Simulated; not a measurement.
**1 ML Fe on Pt(001), 1 substrate layers: parallel and opposed starts**

Does 1 ML Fe on Pt(001), 1 substrate layers prefer parallel or opposed moments?

Method: PBE; plane-wave spin-polarised DFT, collinear, PAW, relaxation of atoms; PAW set soft_1.

## Step 1: The structure

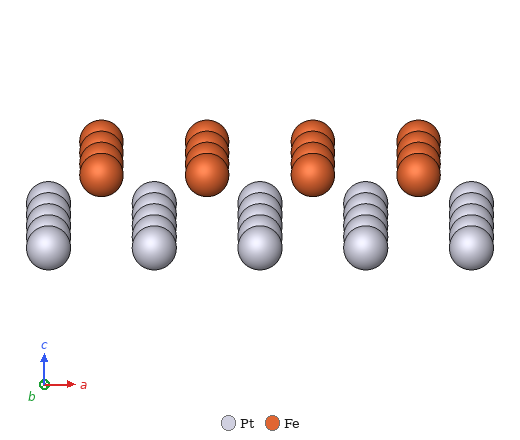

The starting structure, seen nearly edge on (platinum light grey, iron orange). 4×4×1 cells are drawn. Some periodic images of atoms are drawn too.

The cell holds 2 atoms: 1 Pt and 1 Fe. Cell: a = 2.773 Å, b = 2.773 Å, c = 15.777 Å, α = 90.0°, β = 90.0°, γ = 90.0°. pseudomorphic film on the measured substrate lattice, hard-sphere layer spacings, unrelaxed, 14 A of vacuum. Vacuum lies along c.

As a file:

```cif
data_structure
_symmetry_space_group_name_H-M 'P 1'
_symmetry_Int_Tables_number 1
_cell_length_a 2.7731
_cell_length_b 2.7731
_cell_length_c 15.7774
_cell_angle_alpha 90.000
_cell_angle_beta 90.000
_cell_angle_gamma 90.000
_cell_volume 121.33
loop_
_atom_site_label
_atom_site_type_symbol
_atom_site_fract_x
_atom_site_fract_y
_atom_site_fract_z
_atom_site_occupancy
Pt1 Pt 0.00000 0.00000 0.44367 1
Fe2 Fe 0.50000 0.50000 0.55633 1
```

## Step 2: A first, coarse relaxation

The free atoms are relaxed at fixed cell.

Input file input.yaml:

```yaml
crystal:
  lattice:
    - [2.773131, 0.0, 0.0]
    - [0.0, 2.773131, 0.0]
    - [0.0, 0.0, 15.777409]
  atoms:
    - { symbol: Pt, position: [0.0, 0.0, 0.443672] }
    - { symbol: Fe, position: [0.5, 0.5, 0.556328], spin: 2.8 }
magnetization:
  spin_polarized: true
kpoints:
  mp_grid: { grid: [10, 10, 1] }
hamiltonian:
  xc: pbe
  pseudopotentials: { kind: paw, paw: { folder: soft_1 } }
scf:
  occupations: { method: fermi_dirac, width: 0.05 }
  lower_state_search: "off"
relax:
  adjacent_minimum: "off"
  f_tol: 0.05
  max_steps: 40
```

Launch:

```
$ dft run input.yaml --threads 4 --pin off --max-ram 8192MiB --backend cpu --events-out ev --progress --plain --runs-dir out
```

Numbers of over 12 decimals in the logs are rounded to 6 here.

Log:

```text
Engine: dft, aarch64-unknown-linux-gnu
Pseudopotentials: kind: paw
Pseudopotential: Pt, paw, valence charge 18, recommended cutoff 420 eV (normal), soft_1/Pt.paw
Pseudopotential: Fe, paw, valence charge 16, recommended cutoff 420 eV (normal), soft_1/Fe.paw
Functional definition: PBE
  parameter kappa = 0.804
  parameter beta = 0.066725
  exchange = pbe_x(kappa = kappa, mu = beta*pi^2/3)
  correlation = pbe_c(beta = beta)
Crystal: 2 atoms, lattice volume = 121.332 Å³
Basis set: ecut = 420 eV, 2425 PW (Γ), exchange–correlation on 40×40×216 points (8 copies of the dense FFT grid, shifted against one another)
Bands: 23, of which v1, the nominal top of the filled ones, is band 17 counted from 1 (16 counted from 0)
Symmetry: 8 space group operations
Space group: P4mm (ITA 99), of the structure as read, at distance tolerance 5.0e-5 Å
Magnetic group: BNS 99.163 (UNI 823), of the structure as read, at distance tolerance 5.0e-5 Å
k-points: 21 of 100
Non-local potential: Pt, projectors of the file, l = 0: 3, l = 1: 2, l = 2: 2, l = 3: 1
Non-local potential: Fe, projectors of the file, l = 0: 3, l = 1: 2, l = 2: 3, l = 3: 1
PAW form: soft (Blöchl's): semilocal exchange-correlation on the pseudo side does not see the compensation charge
PAW one-centre angular grid: Pt, 590 points (default); XC on 64 Gauss nodes
PAW one-centre angular grid: Fe, 590 points (default); XC on 64 Gauss nodes
Initial density: superposition of atomic densities (neutral atoms: chi_scale 0, normalization atom)
Starting moments: Σ|m| = 2.8 μB on 1 of 2 sites
Initial wavefunctions: pseudopotential atomic-orbital guess
Functional: x = pbe(κ = 0.804, μ = 0.219515), c = pbe(β = 0.066725)
SCF iter   1: F=—  HF=-17005.947362 eV  |F-HF|=—  |Δ(HF+E_count)|=         —  Δρ=1.26e-1 (↑4.57e-2 ↓1.26e-1)  dr2=7.77e1  dr2_m=2.34e0  M=1.687 μB ∫|m|=1.724 μB  β_m=0.30  ethr=3.10e-3  ⟨swp⟩=7.9  Hψ=5038  notcnv=0
preconditioner: auto → LDOS  [metal: Δε(μ)=0.005 eV  Ē_g=6.676 eV  σ=0.050 eV  W_gap=0.02  n_scr=10 (ndim 8)  ℏωp=14.3 eV  f_vac=0.645  D(μ)=4.84/eV (n_scr^D=40)]
spin=Collinear: LDOS preconditioning applied to the charge; magnetization (m = ρ↑ − ρ↓) channel mixes plain (no charge-response kernel on spin).
SCF iter   2: F=—  HF=-17004.433555 eV  |F-HF|=—  |Δ(HF+E_count)|=    1.51e0  Δρ=7.51e-2 (↑4.33e-2 ↓7.51e-2)  dr2=4.02e1  dr2_m=3.16e-1  M=2.134 μB ∫|m|=2.179 μB  β_m=0.30  ethr=3.10e-3  ⟨swp⟩=2.4  Hψ=1910  notcnv=0  defer=13
SCF iter   3: F=—  HF=-17003.294066 eV  |F-HF|=—  |Δ(HF+E_count)|=    1.14e0  Δρ=3.55e-2 (↑3.55e-2 ↓1.83e-2)  dr2=1.83e0  dr2_m=6.72e-1  M=3.053 μB ∫|m|=3.106 μB  β_m=1.00  ethr=3.10e-3  ⟨swp⟩=3.1  Hψ=1821  notcnv=0  defer=13
SCF iter   4: F=—  HF=-17003.307396 eV  |F-HF|=—  |Δ(HF+E_count)|=   1.33e-2  Δρ=1.37e-2 (↑1.37e-2 ↓7.64e-3)  dr2=5.75e-1  dr2_m=9.40e-2  M=3.270 μB ∫|m|=3.372 μB  β_m=1.00  ethr=3.10e-3  ⟨swp⟩=2.4  Hψ=1854  notcnv=0  defer=16
SCF iter   5: F=—  HF=-17003.356427 eV  |F-HF|=—  |Δ(HF+E_count)|=   4.90e-2  Δρ=7.58e-3 (↑7.58e-3 ↓6.87e-3)  dr2=1.64e-2  dr2_m=5.15e-2  M=3.435 μB ∫|m|=3.543 μB  β_m=0.30  ethr=1.69e-3  ⟨swp⟩=2.0  Hψ=1162  notcnv=0  defer=16
Mixer restart at iter 5: flushing history
spin-set hold released at iteration 5 (site moments contracting): the magnetisation degrees of freedom join the quasi-Newton model from the next iteration; the mixer history was flushed
SCF iter   6: F=—  HF=-17003.460406 eV  |F-HF|=—  |Δ(HF+E_count)|=   1.04e-1  Δρ=7.70e-3 (↑6.45e-3 ↓7.70e-3)  dr2=9.75e-3  dr2_m=5.22e-2  M=3.481 μB ∫|m|=3.592 μB  β_m=0.65  ethr=4.81e-5  ⟨swp⟩=2.3  Hψ=1616  notcnv=0  defer=16
SCF iter   7: F=—  HF=-17003.583535 eV  |F-HF|=—  |Δ(HF+E_count)|=   1.23e-1  Δρ=2.44e-3 (↑8.95e-4 ↓2.44e-3)  dr2=1.33e-2  dr2_m=2.49e-3  M=3.534 μB ∫|m|=3.668 μB  β_m=0.73  ethr=2.87e-5  ⟨swp⟩=3.1  Hψ=2006  notcnv=0  defer=16
SCF iter   8: F=—  HF=-17003.584650 eV  |F-HF|=—  |Δ(HF+E_count)|=   1.12e-3  Δρ=1.04e-3 (↑7.22e-4 ↓1.04e-3)  dr2=1.25e-2  dr2_m=3.08e-4  M=3.527 μB ∫|m|=3.667 μB  β_m=0.57  ethr=2.87e-5  ⟨swp⟩=2.1  Hψ=1819  notcnv=0  defer=16
SCF iter   9: F=—  HF=-17003.583036 eV  |F-HF|=—  |Δ(HF+E_count)|=   1.61e-3  Δρ=4.46e-4 (↑2.51e-4 ↓4.46e-4)  dr2=6.89e-4  dr2_m=3.43e-5  M=3.525 μB ∫|m|=3.665 μB  β_m=0.58  ethr=2.87e-5  ⟨swp⟩=2.1  Hψ=1519  notcnv=0  defer=16
SCF iter  10: F=—  HF=-17003.583069 eV  |F-HF|=—  |Δ(HF+E_count)|=   3.25e-5  Δρ=1.51e-4 (↑1.23e-4 ↓1.51e-4)  dr2=2.74e-5  dr2_m=1.49e-5  M=3.522 μB ∫|m|=3.664 μB  β_m=0.68  ethr=1.84e-7  ⟨swp⟩=3.9  Hψ=3715  notcnv=0
SCF iter  11: F=-17003.583133 eV  HF=-17003.583134 eV  |F-HF|=7.86e-7  |Δ(HF+E_count)|=   6.50e-5  Δρ=6.54e-5 (↑5.23e-5 ↓6.54e-5)  dr2=1.27e-5  dr2_m=3.12e-6  M=3.522 μB ∫|m|=3.665 μB  ethr=8.07e-8  ⟨swp⟩=4.0  Hψ=2893  notcnv=0
SCF 1 converged in 11 iterations: F = -17003.583133 eV  dr2 = 1.27e-5
[...]
relax step   1: F+E_penalty+E_count = -17003.58313312 eV  Δ(F+E_penalty+E_count) = +0.000e0 eV  max|allowed force component| = 6.361e-1 eV/Å  Δτ_max = 0.0000 Å  (11 SCF iters, dr2 threshold 6.25e-5 eV, accepted)
[...]
relax step   2: F+E_penalty+E_count = -17003.61571563 eV  Δ(F+E_penalty+E_count) = -3.258e-2 eV  max|allowed force component| = 6.989e-2 eV/Å  Δτ_max = 0.0540 Å  (5 SCF iters, dr2 threshold 2.53e-5 eV, accepted)
[...]
relax step   3: F+E_penalty+E_count = -17003.61603496 eV  Δ(F+E_penalty+E_count) = -3.193e-4 eV  max|allowed force component| = 1.618e-3 eV/Å  Δτ_max = 0.0047 Å  (6 SCF iters, accepted)
SCF converged after 6 iterations
Magnetization: 3.5273 μB (18.7636 up, 15.2364 down)
Absolute magnetization: 3.6626 μB (∫|ρ↑−ρ↓|, with the PAW one-centre terms)
Spin contamination: 0.1203 ħ² per cell (⟨S²⟩ above its minimum at these occupations)
Per-site moments (μB) at R_I (Å): [(0.355081, 1.064796), (3.083097, 1.064796)]
Free energy (F): -17003.616035 eV
Harris-Foulkes:  -17003.616035 eV  (|F-HF|=1.69e-9)
Internal energy: -17003.601008 eV  (E = F + TS)
E sigma→0 (E₀):  -17003.608522 eV
Entropy (-TS):   -0.015027 eV (-7.513 meV/atom)
Fermi energy:    1.009255 eV
--- Per-component energies (eV) ---
  E_band       = -1018.125856
  E_kinetic    = 921.131850
  E_local      = -26673.161691  (includes V_loc(G=0)·N_el)
  E_nonlocal   = 498.811021
  E_hartree    = 12645.341081
  E_xc         = -338.890237
  E_vxc        = -407.820766  (∫ρ·V_xc dr)
  E_paw        = -10868.908971  (= ΣΔE_a)
  E_vpaw       = -647.770377  (= ΣTr[D̂ρ^β])
  E_aug_tail   = 0.000014  (compensation charges beyond the density's cutoff)
  E_ewald      = 6812.075925
  E_smearing   = -0.015027  (= −TS)
  E_closure    = -0.000000  (closes the sum)
  Σ components = -17003.616035   (vs F -17003.616035, Δ=0.00e0)
--- Forces (eV/Å), atoms counted from 1 ---
  atom   1  Pt     0.00000000     0.00000000     0.00160595
  atom   2  Fe     0.00000000     0.00000000    -0.00163019
  max |Σ_I F_I| component: 2.42e-5 eV/Å
--- Relaxed structure (3 steps of the walk, 3 accepted, 0 SCFs on fresh bases) ---
  F+E_penalty+E_count = -17003.61603496 eV   max|allowed force component| = 1.618e-3 eV/Å
  atoms:
    - { symbol: Pt, position: [0, 0.0, 0.446800] }
    - { symbol: Fe, position: [0.5, 0.5, 0.553200] }
```

Elapsed: 10 s, on 4 threads of Arm Neoverse V1, shared host; peak memory 0.42 GiB; 30 s of CPU time.

The steps of the relaxation:

```tsv
step	energy less that of the first step (eV)	largest force component (eV/Å)
1	0.0000	0.6361
2	-0.0326	0.0699
3	-0.0329	0.0016
```

The run keeps the 8 symmetry operations that it works with, so distortions that break them were not tested.

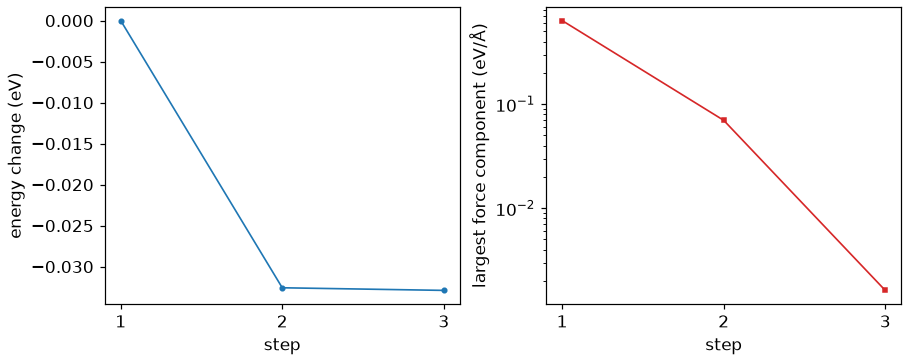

Energy and largest force along the relaxation.

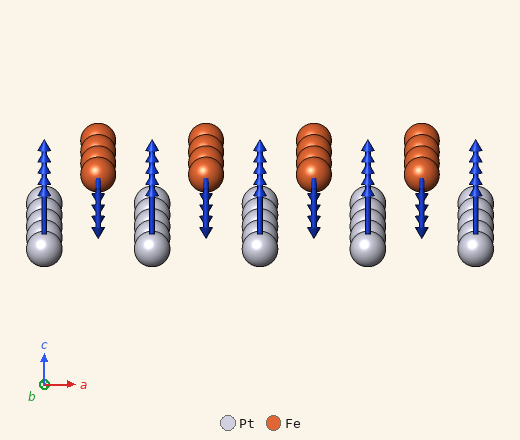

Displacements in the relaxation, exaggerated; the longest in the cell stands for 0.05 Å. 4×4×1 cells are drawn. Some periodic images of atoms are drawn too.

The atoms that moved most (Å):

```tsv
atom	dx	dy	dz	length
Pt1	0.000	0.000	0.049	0.049
Fe2	0.000	0.000	-0.049	0.049
```

Final coordinates:

```cif
data_structure
_symmetry_space_group_name_H-M 'P 1'
_symmetry_Int_Tables_number 1
_cell_length_a 2.7731
_cell_length_b 2.7731
_cell_length_c 15.7774
_cell_angle_alpha 90.000
_cell_angle_beta 90.000
_cell_angle_gamma 90.000
_cell_volume 121.33
loop_
_atom_site_label
_atom_site_type_symbol
_atom_site_fract_x
_atom_site_fract_y
_atom_site_fract_z
_atom_site_occupancy
Pt1 Pt 0.00000 0.00000 0.44680 1
Fe2 Fe 0.50000 0.50000 0.55320 1
```

The relaxation ends 16 meV an atom lower, with a largest force component of 0.0016 eV/Å.

## Step 3: Relaxing the structure

Starting from the last geometry, the atoms are relaxed further.

input.yaml, the sections that differ from step 2:

```yaml
crystal:
  lattice:
    - [2.773131, 0.0, 0.0]
    - [0.0, 2.773131, 0.0]
    - [0.0, 0.0, 15.777409]
  atoms:
    - { symbol: Pt, position: [0.0, 0.0, 0.4467999] }
    - { symbol: Fe, position: [0.5, 0.5, 0.5532001], spin: 2.8 }
kpoints:
  mp_grid: { grid: [14, 14, 1] }
relax:
  adjacent_minimum: "off"
  f_tol: 0.01
  max_steps: 60
# magnetization, hamiltonian, scf: as in step 2
```

Log:

```text
[...]
Crystal: 2 atoms, lattice volume = 121.332 Å³
Basis set: ecut = 420 eV, 2425 PW (Γ), exchange–correlation on 40×40×216 points (8 copies of the dense FFT grid, shifted against one another)
Bands: 23, of which v1, the nominal top of the filled ones, is band 17 counted from 1 (16 counted from 0)
Symmetry: 8 space group operations
[...]
k-points: 36 of 196
[...]
Starting moments: Σ|m| = 2.8 μB on 1 of 2 sites
[...]
SCF iter   1: F=—  HF=-17006.060362 eV  |F-HF|=—  |Δ(HF+E_count)|=         —  Δρ=1.23e-1 (↑4.37e-2 ↓1.23e-1)  dr2=7.13e1  dr2_m=2.26e0  M=1.726 μB ∫|m|=1.764 μB  β_m=0.30  ethr=3.10e-3  ⟨swp⟩=7.8  Hψ=8816  notcnv=0
[...]
SCF iter  12: F=-17003.616833 eV  HF=-17003.616833 eV  |F-HF|=2.79e-7  |Δ(HF+E_count)|=   2.92e-6  Δρ=1.68e-5 (↑1.68e-5 ↓1.34e-5)  dr2=8.15e-7  dr2_m=1.40e-7  M=3.576 μB ∫|m|=3.698 μB  ethr=7.35e-9  ⟨swp⟩=3.8  Hψ=6669  notcnv=0
SCF 1 converged in 12 iterations: F = -17003.616833 eV  dr2 = 8.15e-7
[...]
relax step   1: F+E_penalty+E_count = -17003.61683306 eV  Δ(F+E_penalty+E_count) = +0.000e0 eV  max|allowed force component| = 2.657e-2 eV/Å  Δτ_max = 0.0000 Å  (12 SCF iters, dr2 threshold 2.50e-6 eV, accepted)
[...]
SCF 2 converged in 5 iterations: F = -17003.616884 eV  dr2 = 1.83e-8
relax step   2: F+E_penalty+E_count = -17003.61688427 eV  Δ(F+E_penalty+E_count) = -5.120e-5 eV  max|allowed force component| = 2.619e-3 eV/Å  Δτ_max = 0.0017 Å  (5 SCF iters, accepted)
SCF converged after 5 iterations
Magnetization: 3.5758 μB (18.7879 up, 15.2121 down)
Absolute magnetization: 3.6998 μB (∫|ρ↑−ρ↓|, with the PAW one-centre terms)
[...]
Per-site moments (μB) at R_I (Å): [(0.380750, 1.065717), (3.099144, 1.065717)]
Free energy (F): -17003.616884 eV
[...]
Internal energy: -17003.598690 eV  (E = F + TS)
E sigma→0 (E₀):  -17003.607787 eV
Entropy (-TS):   -0.018194 eV (-9.097 meV/atom)
Fermi energy:    1.024899 eV
[...]
--- Forces (eV/Å), atoms counted from 1 ---
  atom   1  Pt     0.00000000     0.00000000    -0.00259297
  atom   2  Fe     0.00000000     0.00000000     0.00264530
  max |Σ_I F_I| component: 5.23e-5 eV/Å
--- Relaxed structure (2 steps of the walk, 2 accepted, 0 SCFs on fresh bases) ---
  F+E_penalty+E_count = -17003.61688427 eV   max|allowed force component| = 2.619e-3 eV/Å
  atoms:
    - { symbol: Pt, position: [0, 0.0, 0.446691] }
    - { symbol: Fe, position: [0.5, 0.5, 0.553309] }
```

The job ended after 9.5 s (4 threads; peak memory 0.48 GiB).

Hardly anything moved in the relaxation; the energy changed by under 0.2 meV an atom.

## Step 4: Order 1, typed as ferro +

A self-consistent run from these starting moments shows which magnetic state they lead to.

All moments start parallel, the simplest order.

input.yaml, the sections that differ from step 3:

```yaml
crystal:
  lattice:
    - [2.773131, 0.0, 0.0]
    - [0.0, 2.773131, 0.0]
    - [0.0, 0.0, 15.777409]
  atoms:
    - { symbol: Pt, position: [0.0, 0.0, 0.44669107] }
    - { symbol: Fe, position: [0.5, 0.5, 0.55330893], spin: 2.8 }
checkpoint:
  write: ground.run
  compress: false
  write_wavefunctions: false
  write_every: 100000
# magnetization, kpoints, hamiltonian, scf: as in step 3
# relax: removed
```

Log:

```text
[...]
Crystal: 2 atoms, lattice volume = 121.332 Å³
Basis set: ecut = 420 eV, 2425 PW (Γ)
Bands: 23, of which v1, the nominal top of the filled ones, is band 17 counted from 1 (16 counted from 0)
Symmetry: 8 space group operations
[...]
k-points: 36 of 196
[...]
Starting moments: Σ|m| = 2.8 μB on 1 of 2 sites
[...]
SCF iter   1: F=—  HF=-17006.057341 eV  |F-HF|=—  |Δ(HF+E_count)|=         —  Δρ=1.23e-1 (↑4.38e-2 ↓1.23e-1)  dr2=7.16e1  dr2_m=2.26e0  M=1.722 μB ∫|m|=1.761 μB  β_m=0.30  ethr=3.10e-3  ⟨swp⟩=7.9  Hψ=8819  notcnv=0
[...]
SCF iter  14: F=-17003.616864 eV  HF=-17003.616864 eV  |F-HF|=3.95e-9  |Δ(HF+E_count)|=   2.26e-8  Δρ=2.25e-6 (↑1.48e-6 ↓2.25e-6)  dr2=1.74e-8  dr2_m=7.95e-10  M=3.576 μB ∫|m|=3.699 μB  ethr=2.94e-10  ⟨swp⟩=1.8  Hψ=4427  notcnv=0
SCF 1 converged in 14 iterations: F = -17003.616864 eV  dr2 = 1.74e-8
[...]
SCF converged after 14 iterations
Magnetization: 3.5758 μB (18.7879 up, 15.2121 down)
Absolute magnetization: 3.6998 μB (∫|ρ↑−ρ↓|, with the PAW one-centre terms)
[...]
Per-site moments (μB) at R_I (Å): [(0.380752, 1.065717), (3.099150, 1.065717)]
Free energy (F): -17003.616864 eV
[...]
Internal energy: -17003.598671 eV  (E = F + TS)
E sigma→0 (E₀):  -17003.607768 eV
Entropy (-TS):   -0.018193 eV (-9.097 meV/atom)
Fermi energy:    1.024978 eV
[...]
```

It took 6.7 s on 4 threads; peak memory 0.44 GiB.

Reading the cycles: dr2 is the Hartree energy of the density residual (eV), the measure of convergence; HF is the Harris–Foulkes estimate of the energy, which meets the free energy F at convergence.

Site moment by atom:

```tsv
atom	site moment (μB)
Pt1	0.38
Fe2	3.10
```

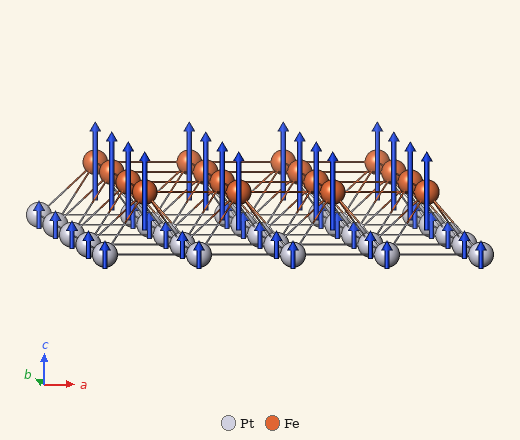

Site moment as arrows, the longest 3.10 μB. Up and down stand for the sign. Arrows give size and sign along the axis of quantisation, drawn up and down the page. Each arrow also spans its atom, so small moments look longer than they are. 4×4×1 cells are drawn. Some periodic images of atoms are drawn too.

The run ends ferromagnetic, with moments up to 3.10 μB.

(Continued in part 2 of 2.)

[Logs and program files are shortened in this print: banners, set-up blocks, solver, clock and traceback lines can be left out without a mark of their own.]

[Logs are printed without paths, hosts, clocks, repeated set-up lines and the standing remarks that a program may print on its own settings, such as how far it seeks lower states.]

[Hosts, paths, dates, database ids (printed as entryN), source tags and the programs' standing remarks are cut or masked in the printed files.]

[Where a cell is said to come from a database of computed structures, the database is the Materials Project.]
